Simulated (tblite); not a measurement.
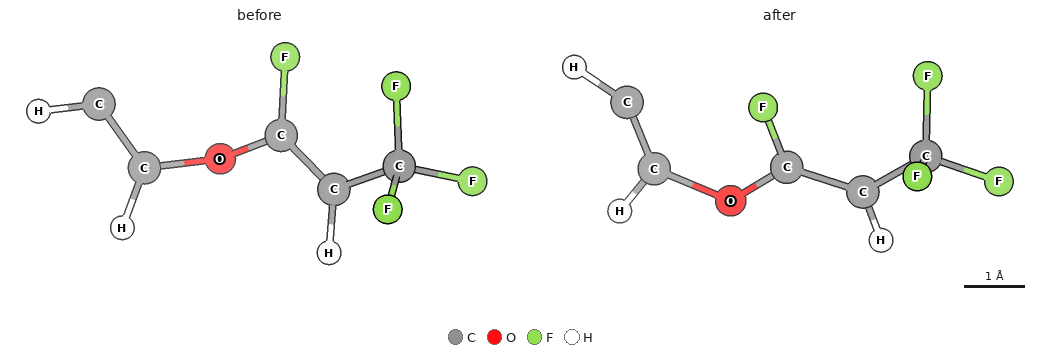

The structure of C$_{5}$H$_{3}$F$_{4}$O (multiplicity 2) before (left) and after (right) a relaxation, at one scale.

A ball-and-stick model, seen at a tilt.

Method: tblite, GFN2-xTB geometry optimisation, gas phase. 

**Describe what moved and what it gained.**

An F atom moves most after the best rigid fit: 1.37 Å. Largest moves by element: F 1.37 Å, H 0.94 Å, O 0.91 Å, C 0.73 Å. Among the contacts that change: C–O 1.391 → 1.321 Å, C–C 1.343 → 1.291 Å, C–F 1.390 → 1.347 Å, C–F 1.370 → 1.332 Å. Bond angles that change, for instance: C–C–H 121.3° → 141.6°, O–C–H 118.0° → 106.3°, C–C–O 121.2° → 128.4°. Among other motions, groups turn about C–O by about 85°, C–O by about 70°, C–C by about 50°. Over 102 geometry steps the energy falls by 96.4 kJ/mol.

Timing: the GFN2-xTB geometry optimisation behind this (13 atoms in its input) took 0.52 s of wall time on one thread of Arm Neoverse V2, with a peak memory of 0.18 GiB. The host was shared with other jobs, which can slow a run.
